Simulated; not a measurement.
# B vacancy in BN: how the atoms around it move

A B vacancy in BN, a crystal with space group P6₃mc: charge state +1, in a supercell of 127 atoms. The atoms were relaxed with r²SCAN.

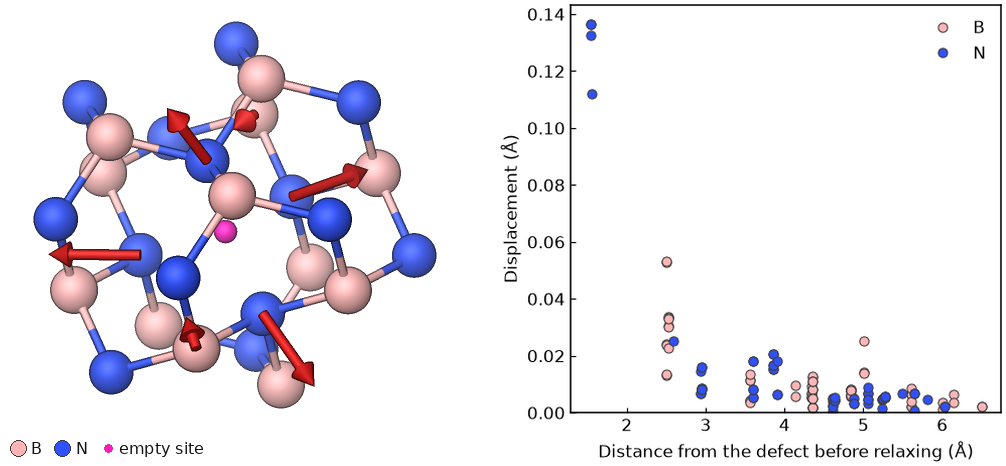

Left: the surroundings of the defect before relaxing, with arrows 11 times as long as the displacements. Right: how far each atom moves.

The nearest neighbours of the empty site are four N. Their distance from it grows from 1.54 to 1.67 Å on average. The largest displacement is 0.14 Å; beyond 4.8 Å, half the shortest distance between a defect and its periodic image, no atom moves by more than 0.03 Å.

The run (relaxation of atoms, r2SCAN, B63N64, 127 atoms, charge +1, k-mesh 1×1×1, cutoff 500 eV) took 3 min on 4 threads of Arm Neoverse V2, shared host.
